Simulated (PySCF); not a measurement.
**Geometry relaxation of AsH₄ (charge +1)**

- system: AsH₄, charge +1, SMILES [AsH4+]
- method: PBE0-D3(BJ)/def2-SVP geometry optimisation, gas phase (PySCF 2.14.0)

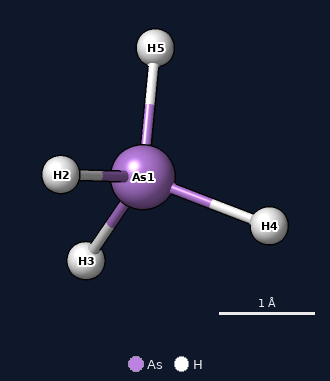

*The input geometry (ball-and-stick view, seen at a tilt; atoms are numbered from 1 in the order of the input).*

Bond lengths as drawn: As–H 1.47 Å.

The input:
```
{"job": {"xc": "PBE0", "basis": "def2-SVP", "d3": "d3bj", "grid": 1, "kind": "geom"}, "charge": 1, "multiplicity": 1}
As     0.022025    -0.030947     0.411393
H     -0.824212    -1.109817    -0.123492
H     -0.529345     1.271688     0.004502
H      1.388859    -0.170710    -0.116515
H      0.052273    -0.112992     1.880532
```

The first line tells a small driver script what to run in PySCF; the rest is the geometry in Å.

Hardware: 1 CPU thread, shared host.

Launched with:
```bash
OMP_NUM_THREADS=1 python <driver script> task.json out
```

What the program printed:
```
step   0  E = -2237.40495308  max force = 0.009081
step   1  E = -2237.40559829  max force = 0.002780
step   2  E = -2237.40567193  max force = 0.000140
step   3  E = -2237.40567213  max force = 0.000006
optimisation converged
```

Trajectory as extended XYZ (Å, eV, eV/Å), 4 frames, from step=0 to step=3:
```
5
Properties=species:S:1:pos:R:3:forces:R:3 step=0 energy=-60882.88986
As    0.0220   -0.0309    0.4114    0.0001   0.0056  -0.0038
H    -0.8242   -1.1098   -0.1235   -0.2675  -0.3433  -0.1685
H    -0.5293    1.2717    0.0045   -0.1736   0.4115  -0.1286
H     1.3889   -0.1707   -0.1165    0.4309  -0.0457  -0.1660
H     0.0523   -0.1130    1.8805    0.0100  -0.0281   0.4670
5
Properties=species:S:1:pos:R:3:forces:R:3 step=1 energy=-60882.90742
As    0.0219   -0.0306    0.4112    0.0002  -0.0021   0.0010
H    -0.8410   -1.1303   -0.1335    0.0818   0.1054   0.0517
H    -0.5393    1.2974   -0.0034    0.0535  -0.1258   0.0394
H     1.4148   -0.1745   -0.1268   -0.1324   0.0139   0.0508
H     0.0530   -0.1152    1.9087   -0.0031   0.0085  -0.1429
5
Properties=species:S:1:pos:R:3:forces:R:3 step=2 energy=-60882.90942
As    0.0219   -0.0307    0.4113   -0.0001   0.0000   0.0001
H    -0.8377   -1.1250   -0.1311    0.0038   0.0054   0.0026
H    -0.5362    1.2918   -0.0014    0.0029  -0.0062   0.0020
H     1.4086   -0.1744   -0.1245   -0.0066   0.0004   0.0024
H     0.0530   -0.1149    1.9021   -0.0001   0.0004  -0.0072
5
Properties=species:S:1:pos:R:3:forces:R:3 step=3 energy=-60882.90943
As    0.0219   -0.0307    0.4113    0.0000   0.0000   0.0000
H    -0.8383   -1.1241   -0.1310   -0.0003   0.0001   0.0000
H    -0.5353    1.2919   -0.0010    0.0002   0.0002   0.0000
H     1.4081   -0.1752   -0.1246    0.0000  -0.0003  -0.0001
H     0.0532   -0.1150    1.9017    0.0001  -0.0001   0.0001
```

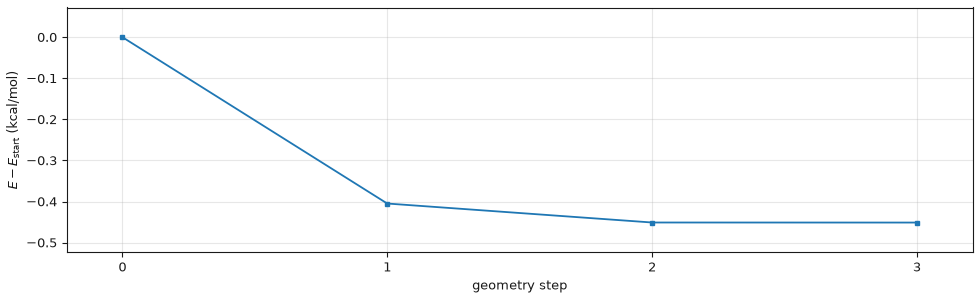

*Progress of the relaxation, step by step (steps are counted from 0).*

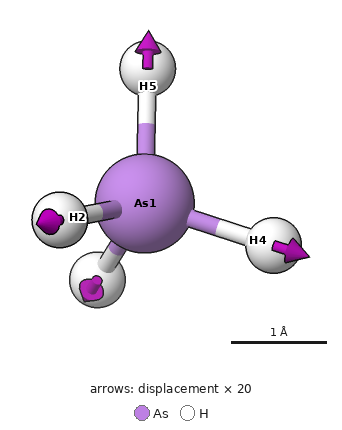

*The starting structure with the displacements as pink arrows, magnified 20 times (ball-and-stick view, seen at a tilt). The two geometries are laid on each other by the best rigid fit.*

The largest moves after the best rigid fit, 0.022 Å, are those of H2, H3, H4 and H5. As stays in place. Among the contacts that change: As1–H2 1.472 → 1.493 Å. After 3 geometry steps the energy has fallen by 0.45 kcal/mol. Largest force component: 0.47 eV/Å at the start, 0.0003 eV/Å at the end. (Atoms are counted from 1 in the order of the input.)

Results in brief:

```tsv
quantity	value
outcome	converged
total energy	−2237.405672 hartree
point group	Td
wall time	2 s
peak memory	0.47 GiB
```

Hardware used: one thread of Arm Neoverse V2. The machine was shared with other jobs.
